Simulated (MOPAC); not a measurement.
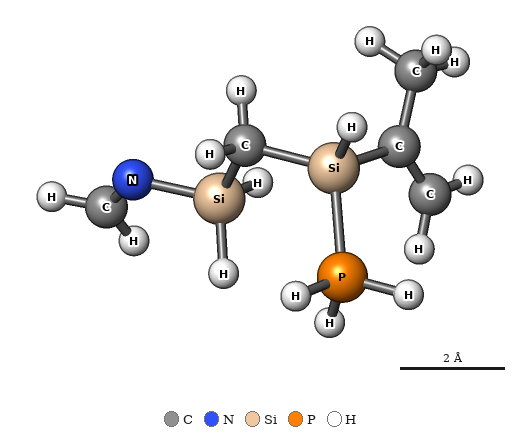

Fig. 1: The structure (ball-and-stick view, seen at a tilt).

**Property calculation, with input and output: C5H15NPSi2 (charge +1)**

The run: property calculation of C5H15NPSi2, charge +1, SMILES C=N[SiH2]C[Si@@H]([P@@H3+])C(=C)C. Method and program: PM6-D3H4X, closed shell, dispersion D3H4X, in an applied electric field, COSMO solvent water (MOPAC 23.2.5).

The geometry: force field.

**What the program printed**
```
MOPAC v23.2.5
PM6-D3H4X CALCULATION RESULTS

 *  PM6-D3H4   - CORRECT DISPERSION AND HYDROGEN BOND TERMS USING THE D3H4 METHOD
 *  FIELD      - AN EXTERNAL ELECTRIC FIELD IS TO BE USED
 *
 *
 *
 *                 CHARGE ON SYSTEM = +1
 *
 *
 *
 *  EPS=78.4   - USE COSMO IMPLICIT SOLVATION MODEL
 *  1SCF       - DO 1 SCF AND THEN STOP
 *  THREADS=1  - MULTI-THREADING NOT USED
 *  AUX        - OUTPUT AUXILIARY INFORMATION
 *  ENPART     - ENERGY TO BE PARTITIONED INTO COMPONENTS
 *  DISP       - PRINT DISPERSION AND HYDROGEN BOND ENERGIES
PM6-D3H4X ENPART EPS=78.4 CHARGE=1 1SCF FIELD=(0,0,1.0) DISP AUX(PRECISION=6) T=10M THREADS=1
 PM6-D3H4X properties

   ATOM   CHEMICAL          X               Y               Z
  NUMBER   SYMBOL      (ANGSTROMS)     (ANGSTROMS)     (ANGSTROMS)

     1       C          4.04470000  *  -1.55210000  *  -0.08690000  *
     2       N          3.38860000  *  -0.49300000  *   0.23740000  *
     3      Si          1.70320000  *  -0.47410000  *  -0.19860000  *
     4       C          1.00440000  *   1.04540000  *   0.55210000  *
     5      Si         -0.74870000  *   1.21630000  *   0.01150000  *
     6       P         -0.91230000  *   1.37490000  *  -2.17320000  *
     7       C         -1.86790000  *  -0.13910000  *   0.64610000  *
     8       C         -2.33800000  *  -1.12600000  *  -0.13660000  *
     9       C         -2.22020000  *  -0.05560000  *   2.10840000  *
    10       H          3.62180000  *  -2.42990000  *  -0.61070000  *
    11       H          5.11620000  *  -1.61610000  *   0.16590000  *
    12       H          1.10100000  *  -1.72300000  *   0.32340000  *
    13       H          1.63690000  *  -0.47110000  *  -1.67890000  *
    14       H          1.57540000  *   1.92550000  *   0.23790000  *
    15       H          1.06650000  *   1.00490000  *   1.64460000  *
    16       H         -1.27070000  *   2.48830000  *   0.57120000  *
    17       H         -0.50710000  *   0.20040000  *  -2.84230000  *
    18       H         -2.23060000  *   1.62500000  *  -2.61020000  *
    19       H         -0.12380000  *   2.41480000  *  -2.71010000  *
    20       H         -2.10440000  *  -1.20670000  *  -1.19490000  *
    21       H         -2.99020000  *  -1.89830000  *   0.26470000  *
    22       H         -2.87950000  *  -0.87640000  *   2.41290000  *
    23       H         -2.74380000  *   0.88020000  *   2.33340000  *
    24       H         -1.32170000  *  -0.11450000  *   2.73270000  *

          CARTESIAN COORDINATES

    NO.       ATOM           X           Y           Z

     1         C          4.0447     -1.5521     -0.0869
     2         N          3.3886     -0.4930      0.2374
     3        Si          1.7032     -0.4741     -0.1986
     4         C          1.0044      1.0454      0.5521
     5        Si         -0.7487      1.2163      0.0115
     6         P         -0.9123      1.3749     -2.1732
     7         C         -1.8679     -0.1391      0.6461
     8         C         -2.3380     -1.1260     -0.1366
     9         C         -2.2202     -0.0556      2.1084
    10         H          3.6218     -2.4299     -0.6107
    11         H          5.1162     -1.6161      0.1659
    12         H          1.1010     -1.7230      0.3234
    13         H          1.6369     -0.4711     -1.6789
    14         H          1.5754      1.9255      0.2379
    15         H          1.0665      1.0049      1.6446
    16         H         -1.2707      2.4883      0.5712
    17         H         -0.5071      0.2004     -2.8423
    18         H         -2.2306      1.6250     -2.6102
    19         H         -0.1238      2.4148     -2.7101
    20         H         -2.1044     -1.2067     -1.1949
    21         H         -2.9902     -1.8983      0.2647
    22         H         -2.8795     -0.8764      2.4129
    23         H         -2.7438      0.8802      2.3334
    24         H         -1.3217     -0.1145      2.7327

           Empirical Formula: C5 H15 N Si2 P  =    24 atoms

      MOLECULAR POINT GROUP   :   C1

      RHF CALCULATION, NO. OF DOUBLY OCCUPIED LEVELS = 26

          THE ELECTRIC FIELD IS   0.00000   0.00000   1.00000 VOLTS/ANGSTROM

 -------------------------------------------------------------------------------
 PM6-D3H4X ENPART EPS=78.4 CHARGE=1 1SCF FIELD=(0,0,1.0) DISP AUX(PRECISION=6) T=10M THREADS=1
 PM6-D3H4X properties

     1SCF WAS SPECIFIED, SO BFGS WAS NOT USED
     SCF FIELD WAS ACHIEVED

                              PM6-D3H4X CALCULATION

          FINAL HEAT OF FORMATION =        -74.82053 KCAL/MOL =    -313.04912 KJ/MOL

          TOTAL ENERGY            =     -29708.86704 KCAL/MOL = ELECTRONIC ENERGY + CORE-CORE REPULSION + SOLVATION ENERGY
          ENERGY OF ATOMS         =      29626.08480 KCAL/MOL
                              SUM =        -82.78224 KCAL/MOL
          DISPERSION ENERGY       =         -3.50260 KCAL/MOL
          H - H CORRECTION ENERGY =         11.46431 KCAL/MOL
                              SUM =        -74.82053 KCAL/MOL = FINAL HEAT OF FORMATION

          VAN DER WAALS AREA      =        218.34 SQUARE ANGSTROMS

          TOTAL ENERGY            =      -1288.29841 EV
          ELECTRONIC ENERGY       =      -1551.61153 EV
          CORE-CORE REPULSION     =        263.31312 EV

          DIELECTRIC ENERGY       =         -3.72899 EV
          COSMO AREA              =        218.34 SQUARE ANGSTROMS
          COSMO VOLUME            =        239.59 CUBIC ANGSTROMS

          IONIZATION POTENTIAL    =          9.670069 EV
          HOMO LUMO ENERGIES (EV) =         -9.670 -0.194
          NO. OF FILLED LEVELS    =         26
          MOLECULAR WEIGHT        =        176.3250         POINT GROUP:  C1

          MOLECULAR DIMENSIONS (Angstroms)

            Atom       Atom       Distance
            H    23    H    11     8.52697
            H    19    H    24     5.86545
            H    14    H    21     4.80070

          SCF CALCULATIONS        =          2

          WALL-CLOCK TIME         =      0.051 SECONDS
          COMPUTATION TIME        =      0.048 SECONDS

   ATOM   CHEMICAL          X               Y               Z
  NUMBER   SYMBOL      (ANGSTROMS)     (ANGSTROMS)     (ANGSTROMS)

     1       C          4.04470000  *  -1.55210000  *  -0.08690000  *
     2       N          3.38860000  *  -0.49300000  *   0.23740000  *
     3      Si          1.70320000  *  -0.47410000  *  -0.19860000  *
     4       C          1.00440000  *   1.04540000  *   0.55210000  *
     5      Si         -0.74870000  *   1.21630000  *   0.01150000  *
     6       P         -0.91230000  *   1.37490000  *  -2.17320000  *
     7       C         -1.86790000  *  -0.13910000  *   0.64610000  *
     8       C         -2.33800000  *  -1.12600000  *  -0.13660000  *
     9       C         -2.22020000  *  -0.05560000  *   2.10840000  *
    10       H          3.62180000  *  -2.42990000  *  -0.61070000  *
    11       H          5.11620000  *  -1.61610000  *   0.16590000  *
    12       H          1.10100000  *  -1.72300000  *   0.32340000  *
    13       H          1.63690000  *  -0.47110000  *  -1.67890000  *
    14       H          1.57540000  *   1.92550000  *   0.23790000  *
    15       H          1.06650000  *   1.00490000  *   1.64460000  *
    16       H         -1.27070000  *   2.48830000  *   0.57120000  *
    17       H         -0.50710000  *   0.20040000  *  -2.84230000  *
    18       H         -2.23060000  *   1.62500000  *  -2.61020000  *
    19       H         -0.12380000  *   2.41480000  *  -2.71010000  *
    20       H         -2.10440000  *  -1.20670000  *  -1.19490000  *
    21       H         -2.99020000  *  -1.89830000  *   0.26470000  *
    22       H         -2.87950000  *  -0.87640000  *   2.41290000  *
    23       H         -2.74380000  *   0.88020000  *   2.33340000  *
    24       H         -1.32170000  *  -0.11450000  *   2.73270000  *

                             CARTESIAN COORDINATES

   1    C        4.044700000    -1.552100000    -0.086900000
   2    N        3.388600000    -0.493000000     0.237400000
   3   Si        1.703200000    -0.474100000    -0.198600000
   4    C        1.004400000     1.045400000     0.552100000
   5   Si       -0.748700000     1.216300000     0.011500000
   6    P       -0.912300000     1.374900000    -2.173200000
   7    C       -1.867900000    -0.139100000     0.646100000
   8    C       -2.338000000    -1.126000000    -0.136600000
   9    C       -2.220200000    -0.055600000     2.108400000
  10    H        3.621800000    -2.429900000    -0.610700000
  11    H        5.116200000    -1.616100000     0.165900000
  12    H        1.101000000    -1.723000000     0.323400000
  13    H        1.636900000    -0.471100000    -1.678900000
  14    H        1.575400000     1.925500000     0.237900000
  15    H        1.066500000     1.004900000     1.644600000
  16    H       -1.270700000     2.488300000     0.571200000
  17    H       -0.507100000     0.200400000    -2.842300000
  18    H       -2.230600000     1.625000000    -2.610200000
  19    H       -0.123800000     2.414800000    -2.710100000
  20    H       -2.104400000    -1.206700000    -1.194900000
  21    H       -2.990200000    -1.898300000     0.264700000
  22    H       -2.879500000    -0.876400000     2.412900000
  23    H       -2.743800000     0.880200000     2.333400000
  24    H       -1.321700000    -0.114500000     2.732700000

           Empirical Formula: C5 H15 N Si2 P  =    24 atoms

      MOLECULAR POINT GROUP   :   C1

                  EIGENVALUES
 -31.34910 -28.88551 -25.75367 -25.37339 -21.78684 -21.37760 -19.73897 -17.92509
 -17.13218 -16.21760 -15.74477 -15.43240 -15.15095 -14.72592 -14.50174 -13.59411
 -13.29279 -13.05916 -12.91124 -12.00571 -11.38547 -10.90728 -10.79996 -10.46379
 -10.44359  -9.67007  -0.19365  -0.11478   0.08226   0.34203   0.65770   0.74533
   1.49694   1.75300   1.82417   2.01551   2.36276   2.68397   2.68802   3.09522
   3.22446   3.32627   3.65758   3.84482   4.30207   4.48077   4.66771   4.70460
   4.73467   5.12874   5.25713   5.40030   5.65523   5.68577   5.90211   6.04761
   6.35174   6.39961   6.51736   6.61110   6.79754 120.44584 120.47319 121.14943
 121.22913 121.29436

              NET ATOMIC CHARGES AND DIPOLE CONTRIBUTIONS

  ATOM NO.   TYPE          CHARGE      No. of ELECS.   s-Pop       p-Pop       d-Pop
    1          C           0.071873        3.9281     1.14039     2.78773
    2          N          -0.659697        5.6597     1.68936     3.97033
    3         Si           0.424705        3.5753     1.13517     1.63122     0.80890
    4          C          -0.941353        4.9414     1.08390     3.85745
    5         Si           0.496056        3.5039     1.12984     1.74659     0.62752
    6          P           0.483849        4.5162     1.28013     3.21659     0.01943
    7          C          -0.316671        4.3167     1.12665     3.19002
    8          C          -0.171250        4.1712     1.13836     3.03289
    9          C          -0.425865        4.4259     1.07442     3.35145
   10          H           0.176019        0.8240     0.82398
   11          H           0.139235        0.8608     0.86077
   12          H          -0.036942        1.0369     1.03694
   13          H           0.147392        0.8526     0.85261
   14          H           0.260193        0.7398     0.73981
   15          H           0.169049        0.8310     0.83095
   16          H          -0.025790        1.0258     1.02579
   17          H           0.160998        0.8390     0.83900
   18          H           0.167091        0.8329     0.83291
   19          H           0.177185        0.8228     0.82282
   20          H           0.211033        0.7890     0.78897
   21          H           0.135233        0.8648     0.86477
   22          H           0.121002        0.8790     0.87900
   23          H           0.133581        0.8664     0.86642
   24          H           0.103075        0.8969     0.89693
 DIPOLE           X         Y         Z       TOTAL
 POINT-CHG.    -5.765     2.538   -16.462    17.626
 HYBRID         0.680    -0.366     2.604     2.716
 SUM           -5.085     2.172   -13.858    14.920

          ATOMIC ORBITAL ELECTRON POPULATIONS

     Atom    s        px        py        pz      x^2-y^2     xz        z^2       yz        xy
    1  C   1.14039   1.03636   0.94641   0.80496
    2  N   1.68936   1.39559   1.28559   1.28915
    3 Si   1.13517   0.37166   0.54012   0.71944   0.17833   0.08094   0.30665   0.06795   0.17504
    4  C   1.08390   1.35927   1.32712   1.17106
    5 Si   1.12984   0.49514   0.60355   0.64790   0.13754   0.06751   0.20784   0.06030   0.15433
    6  P   1.28013   1.10688   1.10654   1.00317   0.00348   0.00340   0.00456   0.00447   0.00351
    7  C   1.12665   1.12898   1.12433   0.93671
    8  C   1.13836   0.93731   0.97378   1.12180
    9  C   1.07442   1.11402   1.14178   1.09565
   10  H   0.82398
   11  H   0.86077
   12  H   1.03694
   13  H   0.85261
   14  H   0.73981
   15  H   0.83095
   16  H   1.02579
   17  H   0.83900
   18  H   0.83291
   19  H   0.82282
   20  H   0.78897
   21  H   0.86477
   22  H   0.87900
   23  H   0.86642
   24  H   0.89693

            For more detail of energy partitioning, add keyword 'LARGE'

                    Total contribution from hydrogen bonds:         0.000 disp.:   -3.503 Tot:    -3.503 kcal/mol

***  SUMMARY OF ENERGY PARTITION  ***
 ---------------------------------------
     ONE-CENTER TERMS

 ELECTRON-NUCLEAR  (ONE-ELECTRON)        -1729.7027 EV
 ELECTRON-ELECTRON (TWO-ELECTRON)          735.0750 EV

 TOTAL OF ONE-CENTER TERMS                -994.6278 EV
 ---------------------------------------
     TWO-CENTER TERMS

 RESONANCE ENERGY                         -279.0653 EV
 EXCHANGE ENERGY                          -117.0594 EV

 EXCHANGE + RESONANCE ENERGY:             -396.1247 EV

 ELECTRON-ELECTRON REPULSION              4956.9644 EV
 ELECTRON-NUCLEAR ATTRACTION            -10164.0686 EV
 NUCLEAR-NUCLEAR REPULSION                5316.6767 EV

 TOTAL ELECTROSTATIC INTERACTION           109.5724 EV

 GRAND TOTAL OF TWO-CENTER TERMS          -286.5523 EV
 ---------------------------------------
 ETOT (EONE + ETWO)                      -1281.1800 EV

 *                    *
 * JOB ENDED NORMALLY *
 *                    *

 TOTAL JOB TIME:             0.06 SECONDS

 == MOPAC DONE ==
```

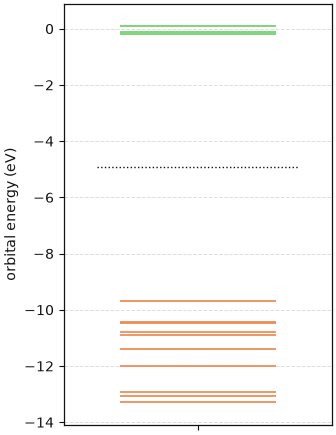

Fig. 2: Orbital energies near the frontier; the dotted line parts filled from empty levels, and levels within 0.02 eV of each other stand side by side. Highest filled −9.67 eV, lowest empty −0.19 eV, 9.48 eV apart.

The run was set up as follows.

**The input (run.mop)**
```
PM6-D3H4X ENPART EPS=78.4 CHARGE=1 1SCF FIELD=(0,0,1.0) DISP AUX(PRECISION=6) T=10M THREADS=1
PM6-D3H4X properties

C      4.044700 1    -1.552100 1    -0.086900 1
N      3.388600 1    -0.493000 1     0.237400 1
Si     1.703200 1    -0.474100 1    -0.198600 1
C      1.004400 1     1.045400 1     0.552100 1
Si    -0.748700 1     1.216300 1     0.011500 1
P     -0.912300 1     1.374900 1    -2.173200 1
C     -1.867900 1    -0.139100 1     0.646100 1
C     -2.338000 1    -1.126000 1    -0.136600 1
C     -2.220200 1    -0.055600 1     2.108400 1
H      3.621800 1    -2.429900 1    -0.610700 1
H      5.116200 1    -1.616100 1     0.165900 1
H      1.101000 1    -1.723000 1     0.323400 1
H      1.636900 1    -0.471100 1    -1.678900 1
H      1.575400 1     1.925500 1     0.237900 1
H      1.066500 1     1.004900 1     1.644600 1
H     -1.270700 1     2.488300 1     0.571200 1
H     -0.507100 1     0.200400 1    -2.842300 1
H     -2.230600 1     1.625000 1    -2.610200 1
H     -0.123800 1     2.414800 1    -2.710100 1
H     -2.104400 1    -1.206700 1    -1.194900 1
H     -2.990200 1    -1.898300 1     0.264700 1
H     -2.879500 1    -0.876400 1     2.412900 1
H     -2.743800 1     0.880200 1     2.333400 1
H     -1.321700 1    -0.114500 1     2.732700 1
```

Launched with:
```bash
mopac run.mop
```

**Key numbers**

| quantity | value |
| --- | --- |
| outcome | converged |
| total energy | −47.344093 hartree |
| dispersion energy | −0.005582 hartree |
| heat of formation | −74.82 kcal/mol |
| basis functions | 66 |
| HOMO | −9.67 eV |
| LUMO | −0.19 eV |
| hardware | 1 thread of Arm Neoverse N1, 98 GiB of memory available, shared host |
| peak memory | 0.12 GiB |

**Remarks**

MOPAC's energies along a path are heats of formation.
